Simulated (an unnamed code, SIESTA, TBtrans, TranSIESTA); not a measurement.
# C8 chain between two In chains (relaxed at zero bias, lead layers held): electron transport, part 3 of 4

A study of how the conductance of C8 chain between two In chains (relaxed at zero bias, lead layers held) changes with the level of theory. The current runs along the third cell vector; the first and last atoms are layers of the leads.

SIESTA 5.4.2, the unnamed code, TranSIESTA 5.4.2 and TBtrans 5.4.2; PBE, numerical atomic orbitals (DZP), PseudoDojo norm-conserving files converted to PSML; other levels are named step by step (the session's first sound run).

So far. Step 4 (Bulk run of the lead): SIESTA lists orbital radii in bohr. The longest on the lead's atoms, 8.35 bohr, is 4.42 Å, so two such orbitals overlap up to 8.83 Å; the nearest atoms of layers two apart are 11.80 Å apart. The projectors of the pseudopotentials let the Hamiltonian reach a little farther than the overlap. Step 5 (The junction at zero bias, case PBE, DZP): The open region is not held to a fixed charge; it ends 0.047 electron over neutrality, which can shift levels.

## Step 6: T(E) at 0 V, case PBE, DZP

This step: PBE, numerical atomic orbitals (DZP), PseudoDojo norm-conserving files converted to PSML; open system by non-equilibrium Green functions (TBtrans 5.4.2).

With the Hamiltonian fixed, the transmission follows on an energy grid along the real axis; no further self-consistency is needed.

Contents of TBT.fdf:

```
TS.Voltage 0 eV
%block TBT.k
  1 0 0 0.0
  0 1 0 0.0
  0 0 1 0.0
%endblock TBT.k
%block TBT.Contour.line
  from -2.0125 eV to 2.0125 eV
  delta 0.025 eV
  method mid-rule
%endblock TBT.Contour.line
TBT.T.Bulk true
TBT.DOS.Gf true
TBT.T.Eig 3
TBT.Elecs.Eta 0.0001 eV
TBT.DOS.A true
TBT.Current.Orb true
%include DEV.fdf
```

Command:

```bash
$ OMP_NUM_THREADS=1 mpirun -n 4 tbtrans TBT.fdf > dzp.tbt0.out
```

The program printed:

```text
[set-up: chosen lines alone; mixer, timer, moment and ruler lines and repeats of a warning are left out throughout]
                           *  WELCOME TO TBtrans  *
reinit: Reading from file TBT.fdf
reinit: System Label: DEV
tbt: Number of transport k-points = 1
tbt: Electronic temperature (reference)             =  300.0000 K
tbt: No applied bias
tbt:           >> Electrodes <<
tbt: >> Left
tbt:   Chemical shift                               =    0.000000 eV
tbt:   Electronic temperature                       =  300.000000 K
tbt:   Electrode self-energy imaginary Eta          =  0.1000E-03 eV
tbt: >> Right
tbt:   Chemical shift                               =    0.000000 eV
tbt:   Electronic temperature                       =  300.000000 K
tbt:   Electrode self-energy imaginary Eta          =  0.1000E-03 eV
ts:              >> TBtrans contour <<
 Left principal cell is perfect!
 Right principal cell is perfect!
Region (12): [A]-device
  [ 4 -- 15 ]
  [ 1 -- 3 ]
  [ 4 -- 5 ]
  [ 16 -- 18 ]
  [ 14 -- 15 ]
Region (4): [TRI] device region
tbt: Estimated file size of DEV.TBT.nc: 10.823 MB
[...]
Currents (ensure entire Fermi function window):
Left -> Right, V [V] / I [A]:  0.00000     V /  0.00000     A
Left -> Right, V [V] / P [W]:  0.00000     V /  0.00000     W
```

This step gave:

```
transmission at the Fermi level : 1.167
open channels of the lead       : 2.998
conductance                     : 1.159 G₀
thermopower                     : -9.430 μV/K
```

One spin; set to 0 where a lead has no channel. Transmission against energy, zero at the Fermi level:

| energy (eV) | transmission |
| --- | --- |
| -2.000 | 1.4e-7 |
| -1.800 | 0 |
| -1.600 | 0 |
| -1.400 | 0 |
| -1.200 | 8.0e-8 |
| -1.000 | 1.6e-7 |
| -0.800 | 2.0e-7 |
| -0.600 | 2.2e-7 |
| -0.400 | 2.4e-7 |
| -0.200 | 3.1e-7 |
| 0.000 | 1.17 |
| 0.200 | 1.40 |
| 0.400 | 1.68 |
| 0.600 | 1.91 |
| 0.800 | 2.00 |
| 0.850 | 2.00 |
| 1.000 | 1.98 |
| 1.200 | 1.91 |
| 1.400 | 1.84 |
| 1.600 | 1.77 |
| 1.800 | 1.69 |
| 2.000 | 1.63 |

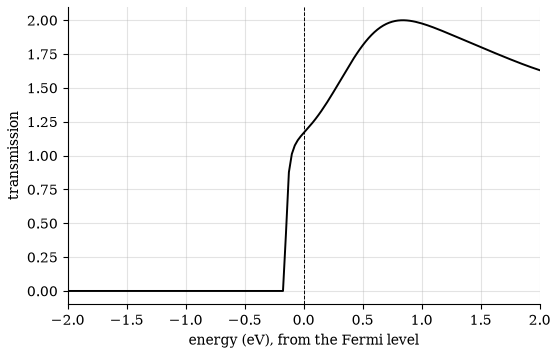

Transmission against energy.

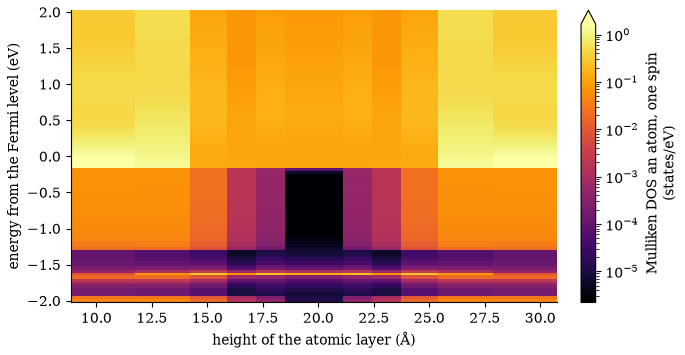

Mulliken DOS an atom, one spin over height of the atomic layer and energy from the Fermi level.

One spin. Open channels of the lead against energy, zero at the Fermi level:

| energy (eV) | open channels of the lead |
| --- | --- |
| -2.000 | 1.000 |
| -1.800 | 1.4e-7 |
| -1.600 | 5.7e-8 |
| -1.400 | 2.3e-7 |
| -1.200 | 1.000 |
| -1.000 | 1.000 |
| -0.800 | 1.000 |
| -0.600 | 1.000 |
| -0.400 | 1.000 |
| -0.200 | 1.000 |
| 0.000 | 3.00 |
| 0.200 | 3.00 |
| 0.400 | 3.00 |
| 0.600 | 3.00 |
| 0.800 | 3.00 |
| 1.000 | 3.00 |
| 1.200 | 3.00 |
| 1.400 | 3.00 |
| 1.600 | 3.00 |
| 1.800 | 3.00 |
| 2.000 | 3.00 |

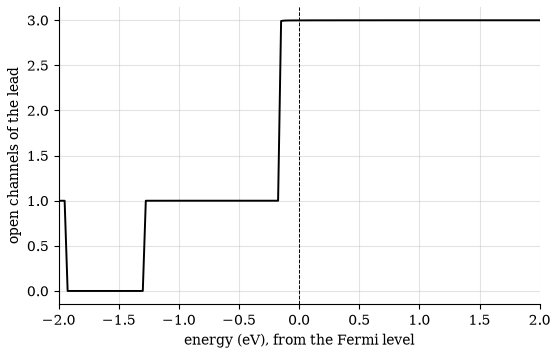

Open channels of the lead against energy.

The density of states, device has structure finer than the step of the table below, so its rows give means over 0.25 eV, whole bins alone (the curve runs from -2 to 2 eV). Peaks (eV: height): -1.625: 1.51, -0.125: 8.64.

One spin; device region. Density of states, device against energy, zero at the Fermi level; means over each step:

| energy (eV) | density of states, device (states/eV) |
| --- | --- |
| -1.75 | 0.0976 |
| -1.50 | 0.0781 |
| -1.25 | 0.107 |
| -1.00 | 0.246 |
| -0.75 | 0.280 |
| -0.50 | 0.296 |
| -0.25 | 1.49 |
| 0.00 | 6.39 |
| 0.25 | 4.22 |
| 0.50 | 3.37 |
| 0.75 | 3.07 |
| 1.00 | 2.88 |
| 1.25 | 2.66 |
| 1.50 | 2.46 |
| 1.75 | 2.34 |

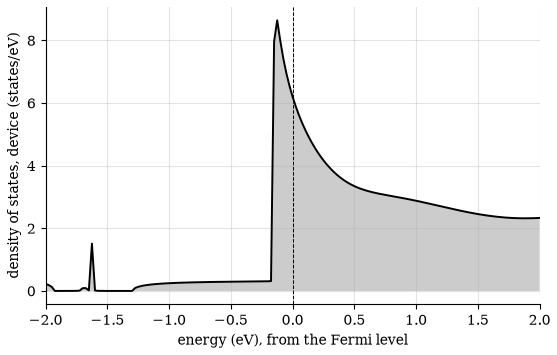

Density of states, device against energy.

Table of eigenchannel transmission by energy, zero at the Fermi level:

| energy (eV) | channel 1 | channel 2 | channel 3 |
| --- | --- | --- | --- |
| -2.0000 | 1.4e-7 | 3.4e-14 | 3.4e-14 |
| -1.7500 | 3.3e-11 | 3.3e-13 | 3.3e-13 |
| -1.5000 | 5.3e-13 | 5.3e-13 | 4.5e-13 |
| -1.2500 | 4.5e-8 | 1.2e-13 | 1.2e-13 |
| -1.0000 | 1.6e-7 | 1.5e-13 | 1.5e-13 |
| -0.7500 | 2.0e-7 | 5.4e-13 | 5.4e-13 |
| -0.5000 | 2.3e-7 | 7.0e-12 | 7.0e-12 |
| -0.2500 | 2.6e-7 | 1.8e-9 | 1.8e-9 |
| 0.0000 | 0.584 | 0.584 | 2.9e-7 |
| 0.2500 | 0.733 | 0.733 | 3.2e-7 |
| 0.5000 | 0.907 | 0.907 | 3.5e-7 |
| 0.7500 | 0.995 | 0.995 | 3.8e-7 |
| 1.0000 | 0.988 | 0.988 | 4.2e-7 |
| 1.2500 | 0.947 | 0.947 | 4.6e-7 |
| 1.5000 | 0.901 | 0.901 | 5.1e-7 |
| 1.7500 | 0.856 | 0.856 | 5.6e-7 |
| 2.0000 | 0.816 | 0.816 | 6.2e-7 |

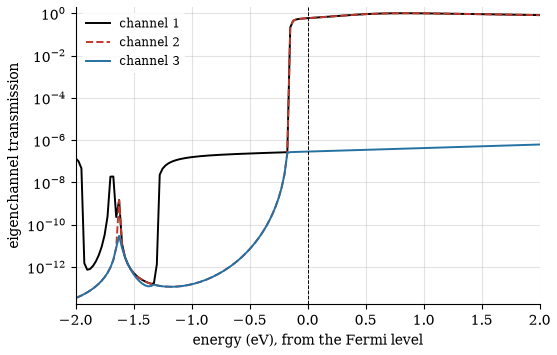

Eigenchannel transmission against energy.

The conductance is 1.16 G0. The largest eigenchannels at the Fermi level pass 0.58 and 0.58. By hand: With G0 = 2e²/h = 77.48 µS, G = 1.16 × 77.48 µS = 89.8 µS, a resistance of 11.1 kΩ. The shot noise follows from the channels: F = ΣT(1 − T)/ΣT = 0.486 / 1.17 = 0.42.

## Step 7: Self-consistent junction, 0 V, case periodic cell

This step: PBE, numerical atomic orbitals (DZP), PseudoDojo norm-conserving files converted to PSML; periodic run of the junction (SIESTA 5.4.2).

Changed here: periodic cell. A periodic run needs no contour and no self-energies in its cycle; at zero bias it agrees with the open one where the leads screen well.

Contents of DEV.fdf:

```
SystemLabel DEV
NumberOfAtoms 18
NumberOfSpecies 2
%block ChemicalSpeciesLabel
  1 49 In
  2 6 C
%endblock ChemicalSpeciesLabel
LatticeConstant 1.0 Ang
%block LatticeVectors
  9.000000 0.000000 0.000000
  0.000000 9.000000 0.000000
  0.000000 0.000000 39.581400
%endblock LatticeVectors
AtomicCoordinatesFormat Ang
%block AtomicCoordinatesAndAtomicSpecies
  4.500000 4.500000 1.475000 1
  4.500000 4.500000 4.425000 1
  4.500000 4.500000 7.375000 1
  4.500000 4.500000 10.280756 1
  4.500000 4.500000 13.163862 1
  4.500000 4.500000 15.242678 2
  4.500000 4.500000 16.513772 2
  4.500000 4.500000 17.856248 2
  4.500000 4.500000 19.123532 2
  4.500000 4.500000 20.457879 2
  4.500000 4.500000 21.725172 2
  4.500000 4.500000 23.067582 2
  4.500000 4.500000 24.338659 2
  4.500000 4.500000 26.417618 1
  4.500000 4.500000 29.300644 1
  4.500000 4.500000 32.206400 1
  4.500000 4.500000 35.156400 1
  4.500000 4.500000 38.106400 1
%endblock AtomicCoordinatesAndAtomicSpecies
XC.Functional GGA
XC.Authors PBE
PAO.BasisSize DZP
PAO.EnergyShift 0.01 Ry
PAO.SplitNorm 0.15
Mesh.Cutoff 250 Ry
ElectronicTemperature 300 K
Spin non-polarized
MaxSCFIterations 200
SCF.MustConverge true
SCF.DM.Tolerance 0.0001
SCF.H.Tolerance 0.001 eV
SCF.Mixer.Method Pulay
SCF.Mixer.Weight 0.1
SCF.Mixer.History 10
WriteMullikenPop 1
%block kgrid.MonkhorstPack
  1 0 0 0.0
  0 1 0 0.0
  0 0 4 0.0
%endblock kgrid.MonkhorstPack
%block TS.Elecs
  Left
  Right
%endblock TS.Elecs
%block TS.Elec.Left
  HS ELEC.TSHS
  DM-init bulk
  chemical-potential Left
  semi-inf-direction -A3
  electrode-position 1
  bulk true
  Eta 0.0001 eV
  Out-of-core true
  tbt.Out-of-core false
%endblock TS.Elec.Left
%block TS.Elec.Right
  HS ELEC.TSHS
  DM-init bulk
  chemical-potential Right
  semi-inf-direction +A3
  electrode-position end -1
  bulk true
  Eta 0.0001 eV
  Out-of-core true
  tbt.Out-of-core false
%endblock TS.Elec.Right
%block TS.ChemPots
  Left
  Right
%endblock TS.ChemPots
%block TS.ChemPot.Left
  mu V/2
  contour.eq
    begin
      C-Left
      T-Left
    end
%endblock TS.ChemPot.Left
%block TS.Contour.C-Left
  part circle
  from -40.0 eV + V/2 to -10 kT + V/2
  points 25
  method g-legendre
%endblock TS.Contour.C-Left
%block TS.Contour.T-Left
  part tail
  from prev to inf
  points 10
  method g-fermi
%endblock TS.Contour.T-Left
%block TS.ChemPot.Right
  mu -V/2
  contour.eq
    begin
      C-Right
      T-Right
    end
%endblock TS.ChemPot.Right
%block TS.Contour.C-Right
  part circle
  from -40.0 eV - V/2 to -10 kT - V/2
  points 25
  method g-legendre
%endblock TS.Contour.C-Right
%block TS.Contour.T-Right
  part tail
  from prev to inf
  points 10
  method g-fermi
%endblock TS.Contour.T-Right
TS.Elecs.Neglect.Principal true
TS.Contours.Eq.Pole 2.5 eV
%block TS.Contours.nEq
  neq
%endblock TS.Contours.nEq
%block TS.Contour.nEq.neq
  part line
  from -|V|/2 - 5 kT to |V|/2 + 5 kT
  delta 0.02 eV
  method mid-rule
%endblock TS.Contour.nEq.neq
SaveElectrostaticPotential true
DM.UseSaveDM true
SolutionMethod diagon
TS.HS.Save true
```

Command:

```bash
$ OMP_NUM_THREADS=1 mpirun -n 4 siesta DEV.fdf > periodic.scf0.out
```

The program printed:

```text
[...]
initatomlists: Number of atoms, orbitals, and projectors:     18   284   244
siesta: k-grid: Number of k-points = 3
Attempting to read DM from file... Failed...
InitMesh: MESH = 90 x 90 x 384 = 3110400
[...]
iscf     Eharris(eV)        E_KS(eV)     FreeEng(eV)     dDmax    Ef(eV) dHmax(eV)
[...]
scf:   19   -19356.679947   -19356.680014   -19356.767293  0.000279 -3.505146  0.005728
   scf:   20   -19356.679991   -19356.680003   -19356.767295  0.000093 -3.505473  0.004964
   scf:   21   -19356.680032   -19356.680018   -19356.767296  0.000052 -3.505580  0.002117
   scf:   22   -19356.680021   -19356.680020   -19356.767296  0.000033 -3.505670  0.000621
[...]
SCF Convergence by DM+H criterion
max |DM_out - DM_in|         :     0.0000329487
max |H_out - H_in|      (eV) :     0.0006208640
SCF cycle converged after 22 iterations
siesta:         Total =  -19356.680020
siesta:         Fermi =      -3.505670
dhscf: Vacuum level (max, mean) =    0.707180    0.150596 eV
Job completed
```

Counted from each run's Fermi level, the end layer's on-site energies lie 0.066 eV from those of the bulk electrode, a step that scatters a little.

## Step 8: Transmission at zero bias, case periodic cell

This step: PBE, numerical atomic orbitals (DZP), PseudoDojo norm-conserving files converted to PSML; Hamiltonian of the periodic cell between leads' self-energies (TBtrans 5.4.2).

TBT.fdf: that of step 6 with these lines changed.

```diff
@@ -1,2 +1,3 @@
 TS.Voltage 0 eV
+TBT.HS DEV.TSHS
 %block TBT.k
```

Command:

```bash
$ OMP_NUM_THREADS=1 mpirun -n 4 tbtrans TBT.fdf > periodic.tbt0.out
```

The program printed:

```text
[set-up: chosen lines alone; mixer, timer, moment and ruler lines and repeats of a warning are left out throughout]
                           *  WELCOME TO TBtrans  *
reinit: Reading from file TBT.fdf
reinit: System Label: DEV
tbt: Number of transport k-points = 1
tbt: Electronic temperature (reference)             =  300.0000 K
tbt: No applied bias
tbt:           >> Electrodes <<
tbt: >> Left
tbt:   Chemical shift                               =    0.000000 eV
tbt:   Electronic temperature                       =  300.000000 K
[...]
tbt:   Electronic temperature                       =  300.000000 K
tbt:   Electrode self-energy imaginary Eta          =  0.1000E-03 eV
ts:              >> TBtrans contour <<
 Left principal cell is perfect!
 Right principal cell is perfect!
Region (12): [A]-device
  [ 4 -- 15 ]
  [ 1 -- 3 ]
  [ 4 -- 5 ]
  [ 16 -- 18 ]
  [ 14 -- 15 ]
Region (4): [TRI] device region
tbt: Estimated file size of DEV.TBT.nc: 10.823 MB
[...]
Currents (ensure entire Fermi function window):
Left -> Right, V [V] / I [A]:  0.00000     V /  0.00000     A
Left -> Right, V [V] / P [W]:  0.00000     V /  0.00000     W
```

One spin; set to 0 where a lead has no channel. Transmission against energy, zero at the Fermi level:

| energy (eV) | transmission |
| --- | --- |
| -2.000 | 1.4e-7 |
| -1.800 | 0 |
| -1.600 | 0 |
| -1.400 | 0 |
| -1.200 | 8.4e-8 |
| -1.000 | 1.6e-7 |
| -0.800 | 2.0e-7 |
| -0.600 | 2.2e-7 |
| -0.400 | 2.4e-7 |
| -0.200 | 2.9e-7 |
| 0.000 | 0.955 |
| 0.200 | 1.24 |
| 0.400 | 1.58 |
| 0.600 | 1.88 |
| 0.800 | 2.00 |
| 0.850 | 2.00 |
| 1.000 | 1.97 |
| 1.200 | 1.89 |
| 1.400 | 1.82 |
| 1.600 | 1.76 |
| 1.800 | 1.71 |
| 2.000 | 1.66 |

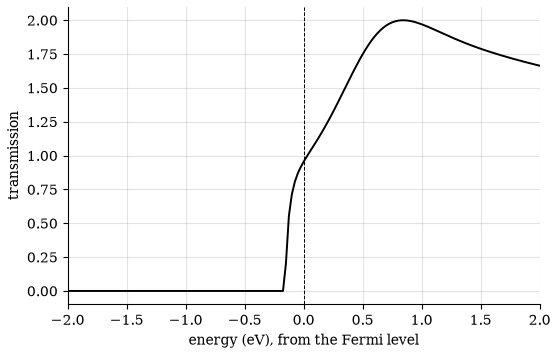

Transmission against energy.

The conductance is 0.942 G0, 19 % under that of the case PBE, DZP. The largest eigenchannels at the Fermi level pass 0.48 and 0.48.

## Step 9: The junction at zero bias, case basis TZP

This step: PBE, numerical atomic orbitals (TZP), PseudoDojo norm-conserving files converted to PSML; open system by non-equilibrium Green functions (TranSIESTA 5.4.2).

Changed here: basis TZP. A smaller basis is cheaper as a rule and a larger one more complete; the conductance shows what that is worth. The electrode was run again at this level first.

DEV.fdf: that of step 7 with these lines changed.

```diff
@@ -36,3 +36,3 @@
 XC.Authors PBE
-PAO.BasisSize DZP
+PAO.BasisSize TZP
 PAO.EnergyShift 0.01 Ry
@@ -44,4 +44,6 @@
 SCF.MustConverge true
-SCF.DM.Tolerance 0.0001
-SCF.H.Tolerance 0.001 eV
+SCF.DM.Tolerance 0.002
+SCF.H.Tolerance 0.03 eV
+TS.SCF.DM.Tolerance 0.0001
+TS.SCF.H.Tolerance 2.205e-04 Ry
 SCF.Mixer.Method Pulay
@@ -138,3 +140,5 @@
 DM.UseSaveDM true
-SolutionMethod diagon
-TS.HS.Save true
+SolutionMethod transiesta
+TS.Voltage 0 eV
+TS.SCF.dQ.Converge false
+TS.Contours.nEq.Eta 0.005 eV
```

Command:

```bash
$ OMP_NUM_THREADS=1 mpirun -n 4 siesta DEV.fdf > tzp.scf0.out
```

The program printed:

```text
[...]
initatomlists: Number of atoms, orbitals, and projectors:     18   356   244
siesta: k-grid: Number of k-points = 3
ts: Voltage                                         =    0.0000 Volts
Attempting to read DM, EDM from TSDE file... Failed...
Attempting to read DM from file... Failed...
InitMesh: MESH = 90 x 90 x 384 = 3110400
[...]
iscf     Eharris(eV)        E_KS(eV)     FreeEng(eV)     dDmax    Ef(eV) dHmax(eV)
[...]
ts-scf:   11   -23781.420954   -23781.435539   -23781.435539  0.000888 -3.281838  0.018796
[...]
ts-q:    83.232    38.178     0.817    38.178     0.817  0.444E-01
ts-scf:   14   -23781.434286   -23781.434613   -23781.434613  0.000032 -3.281838  0.002678
[...]
SCF Convergence by DM+H criterion
max |DM_out - DM_in|         :     0.0000321959
max |H_out - H_in|      (eV) :     0.0026776375
     Q(TS) - Q(dev)          :     0.0443902557
SCF cycle converged after 14 iterations
Total charge                  [Q]  :    162.04439
Excess charge                [dQ]  :  4.43903E-02
siesta:         Total =  -19358.263953
siesta:         Fermi =      -3.281838
dhscf: Vacuum level (max, mean) =    0.932991    0.363907 eV
Job completed
```

The open region is not held to a fixed charge; it ends 0.044 electron over neutrality, which can shift levels.

## Step 10: T(E) at 0 V, case basis TZP

This step: PBE, numerical atomic orbitals (TZP), PseudoDojo norm-conserving files converted to PSML; open system by non-equilibrium Green functions (TBtrans 5.4.2).

TBT.fdf: that of step 8 with these lines changed.

```diff
@@ -1,3 +1,2 @@
 TS.Voltage 0 eV
-TBT.HS DEV.TSHS
 %block TBT.k
```

Command:

```bash
$ OMP_NUM_THREADS=1 mpirun -n 4 tbtrans TBT.fdf > tzp.tbt0.out
```

The program printed:

```text
[set-up: chosen lines alone; mixer, timer, moment and ruler lines and repeats of a warning are left out throughout]
                           *  WELCOME TO TBtrans  *
reinit: Reading from file TBT.fdf
reinit: System Label: DEV
tbt: Number of transport k-points = 1
tbt: Electronic temperature (reference)             =  300.0000 K
tbt: No applied bias
tbt:           >> Electrodes <<
tbt: >> Left
tbt:   Chemical shift                               =    0.000000 eV
tbt:   Electronic temperature                       =  300.000000 K
[...]
tbt:   Electronic temperature                       =  300.000000 K
tbt:   Electrode self-energy imaginary Eta          =  0.1000E-03 eV
ts:              >> TBtrans contour <<
 Left principal cell is perfect!
 Right principal cell is perfect!
Region (12): [A]-device
  [ 4 -- 15 ]
  [ 1 -- 3 ]
  [ 4 -- 5 ]
  [ 16 -- 18 ]
  [ 14 -- 15 ]
Region (4): [TRI] device region
tbt: Estimated file size of DEV.TBT.nc: 17.308 MB
[...]
Currents (ensure entire Fermi function window):
Left -> Right, V [V] / I [A]:  0.00000     V /  0.00000     A
Left -> Right, V [V] / P [W]:  0.00000     V /  0.00000     W
```

One spin; set to 0 where a lead has no channel. Table of transmission by energy, zero at the Fermi level:

| energy (eV) | transmission |
| --- | --- |
| -2.0000 | 1.3e-7 |
| -1.7500 | 0 |
| -1.5000 | 0 |
| -1.2500 | 3.9e-8 |
| -1.0000 | 1.6e-7 |
| -0.7500 | 2.1e-7 |
| -0.5000 | 2.5e-7 |
| -0.2500 | 2.9e-7 |
| 0.0000 | 1.15 |
| 0.2500 | 1.46 |
| 0.5000 | 1.82 |
| 0.7500 | 1.99 |
| 0.8250 | 2.00 |
| 1.0000 | 1.97 |
| 1.2500 | 1.88 |
| 1.5000 | 1.79 |
| 1.7500 | 1.71 |
| 2.0000 | 1.63 |

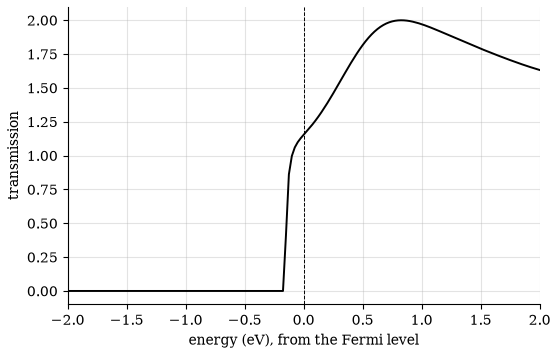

Transmission against energy.

The conductance is 1.15 G0, 1.1 % under that of the case PBE, DZP. The largest eigenchannels at the Fermi level pass 0.58 and 0.58.

## Step 11: The junction at zero bias, case functional LDA

This step: LDA, numerical atomic orbitals (DZP), PseudoDojo norm-conserving files converted to PSML; open system by non-equilibrium Green functions (TranSIESTA 5.4.2).

Changed here: functional LDA. The functional moves the levels of the channel against the Fermi level. The electrode was run again at this level first.

DEV.fdf: that of step 9 with these lines changed.

```diff
@@ -34,5 +34,5 @@
 %endblock AtomicCoordinatesAndAtomicSpecies
-XC.Functional GGA
-XC.Authors PBE
-PAO.BasisSize TZP
+XC.Functional LDA
+XC.Authors PW92
+PAO.BasisSize DZP
 PAO.EnergyShift 0.01 Ry
```

Command:

```bash
$ OMP_NUM_THREADS=1 mpirun -n 4 siesta DEV.fdf > lda.scf0.out
```

The program printed:

```text
[...]
initatomlists: Number of atoms, orbitals, and projectors:     18   284   244
siesta: k-grid: Number of k-points = 3
ts: Voltage                                         =    0.0000 Volts
Attempting to read DM, EDM from TSDE file... Failed...
Attempting to read DM from file... Failed...
InitMesh: MESH = 90 x 90 x 384 = 3110400
[...]
iscf     Eharris(eV)        E_KS(eV)     FreeEng(eV)     dDmax    Ef(eV) dHmax(eV)
[...]
ts-scf:   11   -23699.019742   -23699.017747   -23699.017747  0.000728 -3.524980  0.012253
[...]
ts-q:    83.220    38.169     0.828    38.169     0.828  0.442E-01
ts-scf:   14   -23699.005114   -23699.006268   -23699.006268  0.000051 -3.524980  0.001221
[...]
SCF Convergence by DM+H criterion
max |DM_out - DM_in|         :     0.0000509434
max |H_out - H_in|      (eV) :     0.0012208690
     Q(TS) - Q(dev)          :     0.0441697363
SCF cycle converged after 14 iterations
Total charge                  [Q]  :    162.04417
Excess charge                [dQ]  :  4.41697E-02
siesta:         Total =  -19297.899627
siesta:         Fermi =      -3.524980
dhscf: Vacuum level (max, mean) =    0.883106    0.339887 eV
Job completed
```

The open region is not held to a fixed charge; it ends 0.044 electron over neutrality, which can shift levels. The largest force on an atom between the electrode layers and over 3 Å from them is 0.34 eV/Å.

(Continued in part 4 of 4.)

[Logs are printed without paths, hosts, clocks, repeated set-up lines and the standing remarks that a program may print on its own settings, such as how far it seeks lower states.]

[Hosts, paths, dates, database ids (printed as entryN), source tags and the programs' standing remarks are cut or masked in the printed files.]

[The hand estimate by Mott's formula is printed only where it lies within 25 % of the full integral.]
